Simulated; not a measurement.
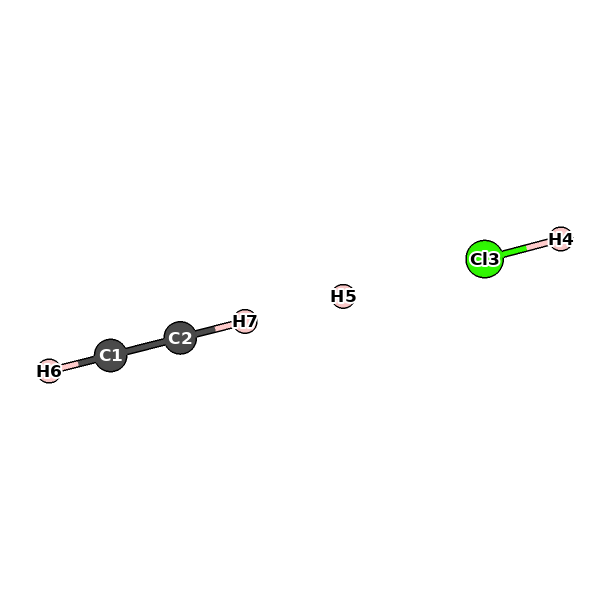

The atoms are numbered. Charge −1, singlet. The geometry was computed by an optimisation with PBE0-D4/def2-TZVPD. No frequency run is at hand to confirm it as a minimum.

### What is the geometry at C1?

C1 has 2 neighbours (C2 at 1.21, H6 at 1.06 Å); the arrangement is linear.

### What is the geometry at C2?

C2 has 2 neighbours (C1 at 1.21, H7 at 1.12 Å); the arrangement is linear.

### Which bond is the longest?

Cl3–H4, 1.323 Å.

A run of the PBE0-D4/def2-TZVPD calculation behind this (7 atoms in its input) needed 22 s on 2 threads of Arm Neoverse V2. The host was shared, so the time is rough. The program was a development build.
